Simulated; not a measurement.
**CH4GaNO (SMILES N=[CH][GaH][OH]): density, localisation and related maps**

The calculation's input:

```
crystal:
  periodic: [false, false, false]
  atoms:
    - {symbol: N, position_ang: [-1.616989, -0.877965, -0.102834]}
    - {symbol: C, position_ang: [-1.154475, 0.303185, -0.155306]}
    - {symbol: Ga, position_ang: [0.769415, 0.801194, 0.019654]}
    - {symbol: O, position_ang: [1.908590, -0.562625, 0.218795]}
    - {symbol: H, position_ang: [-0.879519, -1.571928, 0.041704]}
    - {symbol: H, position_ang: [-1.904346, 1.089232, -0.308288]}
    - {symbol: H, position_ang: [1.439801, 2.205368, 0.013768]}
    - {symbol: H, position_ang: [1.529823, -1.443459, 0.216708]}
basis:
  gaussian: {orbitals: def2-TZVPP}
hamiltonian: {xc: pbe0, dispersion: d4}
output: {orbitals: {seedname: orbitals}}
```

Run with:

```sh
dft run in.yaml --threads 2 --pin off --events-out ev --progress --plain --max-ram 4352MiB
```

Geometry: PBE0-D4/def2-TZVP.

Theory: RKS PBE0-D4/def2-TZVPP.

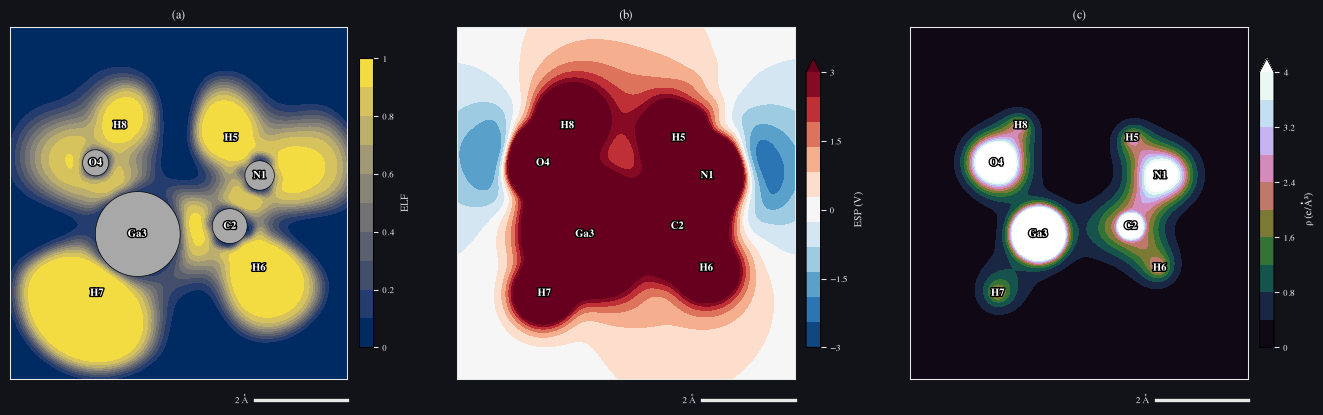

Figure 1. (a) ELF; (b) electrostatic potential; (c) electron density on the molecular plane. Grey discs cover the atomic cores in the ELF map.

Question: Read the bonding off the picture.

Answer:
- The plane passes through N, C, Ga, O and H nuclei.
- C–N (1.27 Å): the density is about 2.9 e/Å³ at the midpoint; the ELF peaks at about 0.90 between the atoms (a multiple bond).
- Ga–O (1.79 Å): ρ is about 0.91 e/Å³ halfway; the ELF peaks at about 0.85 in the valence shell of O, 0.6 Å from its nucleus, and is about 0.25 at the midpoint.
- C–Ga (1.99 Å): ρ is about 0.77 e/Å³ halfway; the ELF peaks at about 0.95 in the valence shell of C, 0.7 Å from its nucleus, and is about 0.60 at the midpoint.
- O–H (0.96 Å): the density is about 3.8 e/Å³ at the midpoint; the ELF climbs to about 1 towards the hydrogen, as it does in any bond to H: an ordinary covalent bond to hydrogen.
- N–H (1.02 Å): ρ at the midpoint is about 2.9 e/Å³; the ELF climbs to about 1 towards the hydrogen (an ordinary covalent bond to hydrogen).
- The ELF also peaks beside N1 and O4, away from the bonds: lone-pair regions.
- In this plane, outside the dense part of the molecule, the potential is most negative (−2.3 V) near N1.

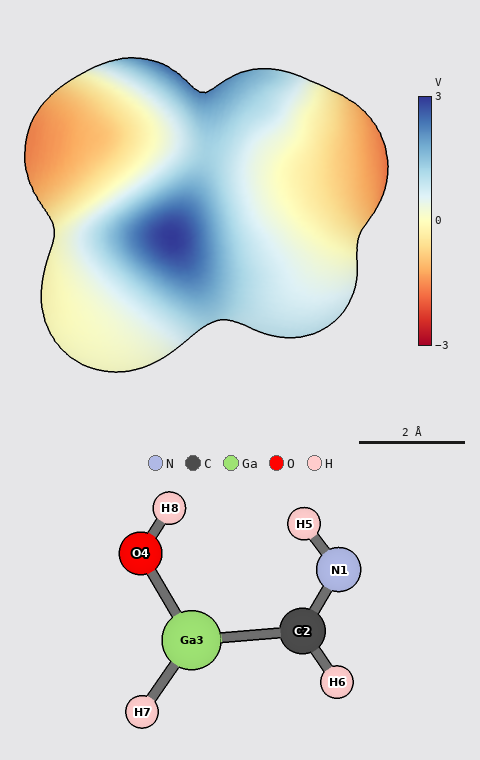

Figure 2. The molecular electrostatic potential painted on the density surface at 0.002 e/bohr³, seen across its widest extent; the colour scale runs from red (negative) to blue (positive). The bare structure is drawn below in the same view.

Question: Which sites attract a positive test charge, and which a negative one?

Answer: A positive charge is drawn to the negative regions and a negative charge to the positive ones. The most negative region (about −1.7 V) lies over N1, the most positive (about +2.9 V) over Ga3. N1 is a likely acceptor of a hydrogen bond.

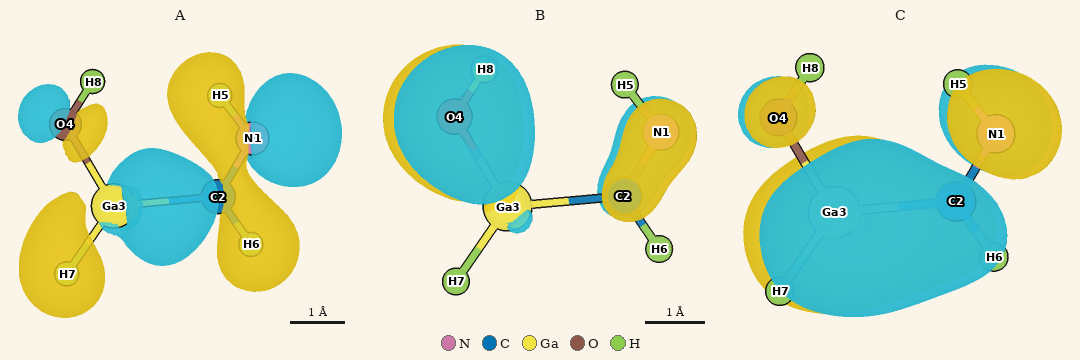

Figure 3. Three frontier orbitals at ±0.08 Å⁻³ᐟ² (yellow and cyan are the two phases), in no order.

Question: Which picture is the HOMO−1, the HOMO and the LUMO?

Answer: B is the HOMO−1 (−9.08 eV). By Hirshfeld shares it lies mainly on O4 (about 75 %) and Ga3 (about 10 %); it changes sign across the molecular plane (π type). A is the HOMO (−7.07 eV). Its weight (Hirshfeld) is mainly on N1 (about 45 %), C2 (about 20 %), Ga3 (about 15 %) and H6 (about 5 %); it is symmetric in the molecular plane (an in-plane orbital: σ, lone-pair or in-plane π type). C is the LUMO (−1.97 eV). By Hirshfeld shares it lies mainly on Ga3 (about 50 %), N1 (about 20 %) and C2 (about 20 %); it changes sign across the molecular plane (π type); π-bonding across C2–Ga3; π-antibonding (a node) across N1–C2.

Question: What is the HOMO–LUMO gap?

Answer: 5.10 eV between the orbital energies.

The PBE0-D4/def2-TZVPP single point behind this (8 atoms in its input) took 3.5 s on 2 threads of Arm Neoverse V1. The host was shared, so the time is rough. The program was a development build.
